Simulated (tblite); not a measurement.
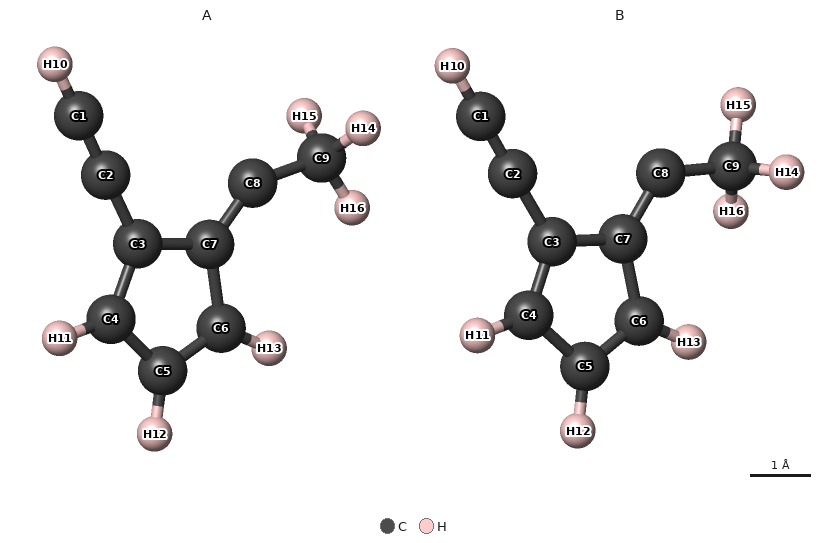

Two geometries of C9H7 (multiplicity 2), drawn at one scale. One is the start of a relaxation, the other its converged end. A ball-and-stick model, seen at a tilt.

All numbers below come from GFN2-xTB geometry optimisation, gas phase in tblite. 

### Which one is relaxed?

Structure A is the relaxed one. H14 moves most after the best rigid fit: 0.76 Å. By element the largest moves are H 0.76 Å, C 0.19 Å. Some distances before and after: C2–C3 1.455 → 1.399 Å, C3–C4 1.309 → 1.359 Å, C4–C5 1.484 → 1.438 Å, C9–H15 1.132 → 1.091 Å. Bond angles that change, for instance: C7–C8–C9 126.5° → 144.4°, H14–C9–H15 103.2° → 107.9°, C5–C6–H13 125.3° → 128.7°. Groups turn about C8–C9 by about 35°. Over 97 geometry steps the energy falls by 37.9 kJ/mol.

Cost: the GFN2-xTB geometry optimisation behind this (16 atoms in its input) took 0.49 s of wall time on one thread of Arm Neoverse V2, with a peak memory of 0.18 GiB. The host was shared, so the time is rough.
